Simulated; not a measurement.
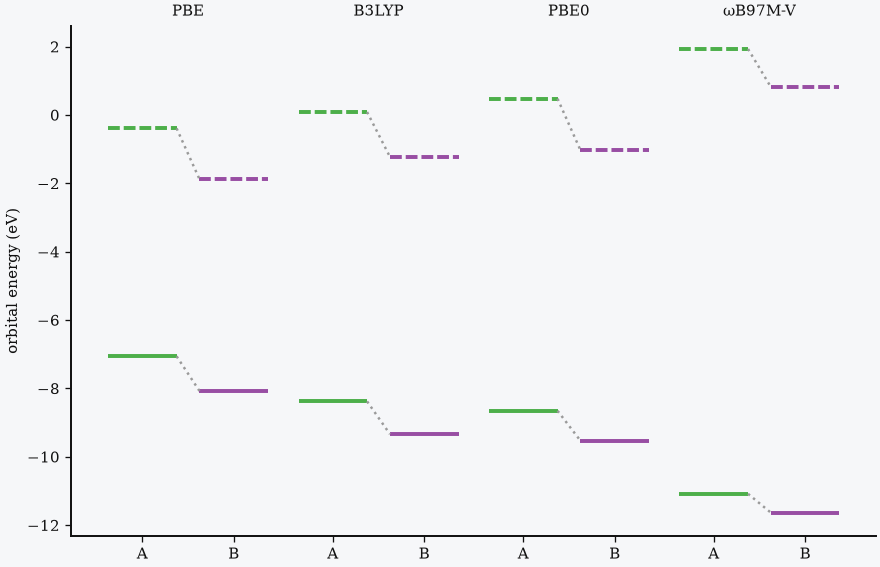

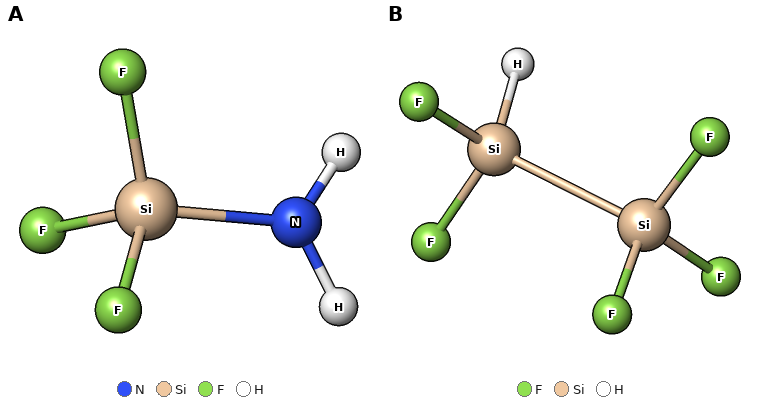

One change: A, SiNH₂F₃ (SMILES N[Si](F)(F)F), becomes B, Si₂HF₅ (SMILES F[SiH](F)[Si](F)(F)F). NH₂ on Si is replaced by SiHF₂ (bound through Si). HOMO (solid) and LUMO (dashed) computed in def2-TZVPP at PBE0-D4/def2-TZVP geometries, both minima by their frequencies, gas phase. Empty levels above zero depend strongly on the basis.

### What does the change do to HOMO and LUMO?

PBE: the HOMO falls by 1.01 eV, the LUMO falls by 1.49 eV, and the separation goes from 6.67 to 6.20 eV. B3LYP: the HOMO falls by 0.96 eV, the LUMO falls by 1.31 eV, and the separation goes from 8.47 to 8.11 eV. PBE0: the HOMO falls by 0.88 eV, the LUMO falls by 1.50 eV, and the separation goes from 9.13 to 8.50 eV. ωB97M-V: the HOMO falls by 0.55 eV, the LUMO falls by 1.12 eV, and the separation goes from 13.01 to 12.45 eV.

### Do the functionals agree on the effect?

They agree on the direction for both levels; the HOMO shift lies between −1.01 and −0.55 eV and the LUMO shift between −1.50 and −1.12 eV, while the separations themselves differ by up to 6.3 eV between functionals.
